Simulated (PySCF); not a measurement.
Consider C6H9N.

```
atom    x (Å)    y (Å)    z (Å)
   N   3.1628  -0.1709   1.0514
   C   2.2170  -0.0028   0.4045
   C   1.0134   0.2015  -0.3935
   C   0.0300   1.2246   0.2496
   C  -1.1761   0.3937   0.6847
   C  -1.2589  -0.6881  -0.3866
   C   0.1978  -1.1117  -0.5637
   H   1.3485   0.5736  -1.3750
   H  -0.2723   1.9530  -0.5184
   H   0.4936   1.7914   1.0691
   H  -2.0935   0.9935   0.7798
   H  -0.9840  -0.0700   1.6670
   H  -1.9149  -1.5291  -0.1169
   H  -1.6492  -0.2565  -1.3244
   H   0.4792  -1.8221   0.2290
   H   0.4049  -1.6022  -1.5256
```

Geometry: PBE0-D3(BJ)/def2-SVP.

These are results of wB97X-D/pcSseg-1, SCF density, in a chloroform solvent model, non-relativistic in PySCF 2.14.0, not measurements.

**What can the converged electron density and electron localisation function tell about the bonding?**

C–N (1.16 Å): the density is about 3.5 e/Å³ at the midpoint; the ELF peaks at about 0.85 between the atoms; a multiple bond.
C–C (1.46 Å): ρ at the midpoint is about 1.8 e/Å³; the ELF peaks at about 0.95 between the atoms, as expected for a covalent bond.

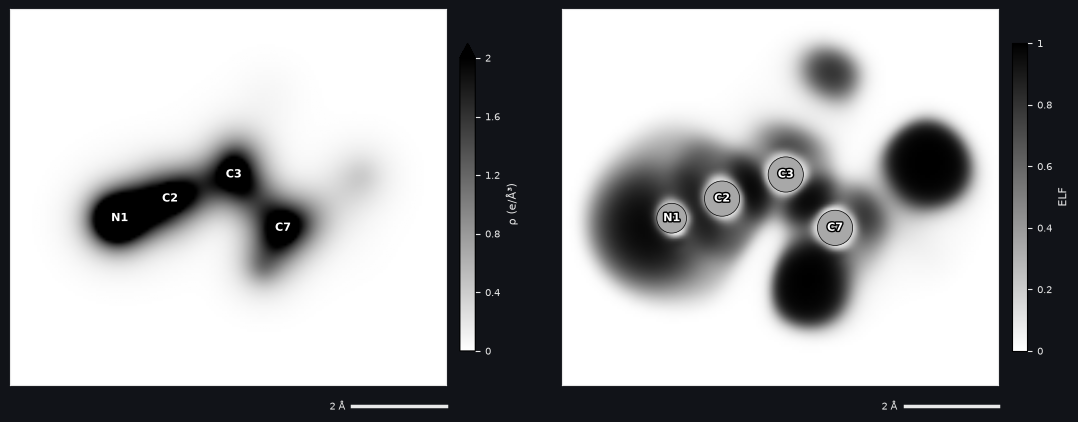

Computed electron density and electron localisation function on the plane of atoms C2, C3 and C7, in this order. Grey discs cover the atomic cores in the ELF map. 

Cost: the wB97X-D/pcSseg-1 NMR shielding run behind this (16 atoms in its input) took 28 s (wall time) on one thread of Arm Neoverse V1, with a peak memory of 1.1 GiB. The host was shared with other jobs, which can slow a run.
